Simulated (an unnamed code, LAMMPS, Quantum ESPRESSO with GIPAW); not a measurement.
# Separating shift and quadrupolar coupling in 11B MQMAS of a model amorphous boron-doped silica

The model is an amorphous boron-doped silica of 44 atoms, Si13B2O29, relaxed by DFT; shifts by GIPAW (PBE, against BF3·OEt2), field gradients by PAW. The triple-quantum MAS spectrum is simulated at 14.1 T (192.6 MHz, spin 3/2), sheared, with both axes in ppm so that δ_F1 = δ_iso − (10/17) δ_QIS and the centre of gravity δ_F2 = δ_iso + δ_QIS.

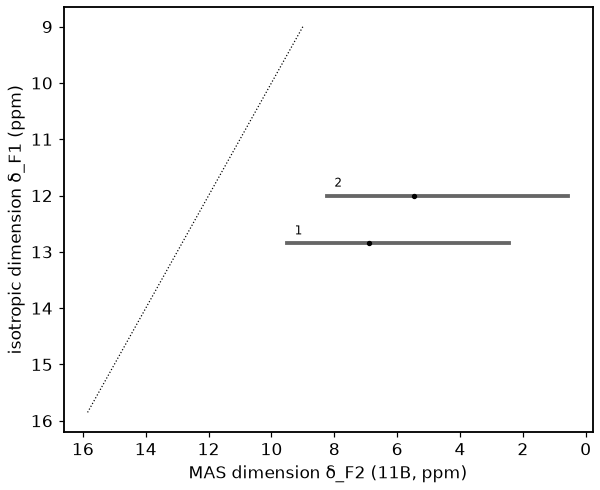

Each bar is the ridge of one atom, or of like atoms, drawn over its width; the dot is its centre of gravity, and the dotted line is δ_F1 = δ_F2.

```tsv
ridge	atoms	δ_F1 (ppm)	δ_F2 (ppm)
1	1	12.85	6.89
2	1	12.00	5.46
```

Q: What are the isotropic shift and the quadrupolar product behind each ridge?

δ_iso = (17 δ_F1 + 10 δ_F2) / 27 and δ_QIS = (17/27)(δ_F2 − δ_F1) = −25000 (P_Q/ν0)² ppm, with P_Q = |C_Q| (1 + η²/3)^½.

```tsv
ridge	δ_iso (ppm)	P_Q (MHz)	surroundings in the model	mean bond (Å)	bridge angle (°)
1	10.6	2.36	B[3]	1.382	142
2	9.6	2.47	B[3]	1.367	145
```

The last columns come from the model and can't be read from the spectrum alone. A cell this small, quenched at 50 K/ps, samples local units but gives no reliable shares of them. Strain and the lack of motion tend to raise the couplings of tetrahedral and modifier sites above measured ones. The response used a single k-point, (¼, ¼, ¼). In tests on three oxide cells of about 25 atoms that left errors of 1 to 3.5 ppm on Si and Al, under 1 ppm on B, Li and H and 5 to 12 ppm on O (r.m.s., against a shifted 2×2×2 mesh); other nuclei were not tested. Spans missed by up to 10 ppm on Si and Al and by tens of ppm on O, so none are given for anions. The reference line of 11B has a scatter of 0.19 ppm.

Measured cost of this study's runs, whether or not they are used above (PBE, Si13B2O29, 44 atoms), on shared hosts:

| program | run | k-mesh | cutoff | hardware | wall time |
| --- | --- | --- | --- | --- | --- |
| unnamed code | SCF and fields at the nuclei | 2×2×2 | 420 eV | 4 threads of Intel Xeon Platinum 8259CL at 2.50GHz (Skylake/Cascade Lake) | 26 s |

Each time is that of one step. Some steps read the files of earlier runs, which need not all be listed here.

[Logs are printed without paths, hosts, clocks, repeated set-up lines and the standing remarks that a program may print on its own settings, such as how far it seeks lower states.]

[Hosts, paths, dates, database ids (printed as entryN), source tags and the programs' standing remarks are cut or masked in the printed files.]

[Where a shifted k mesh is named, it is that of the shielding runs; field gradients and relaxations by the unnamed code can have run on the unshifted mesh.]

[This study's Quantum ESPRESSO runs used a patched development version (8.0dev).]
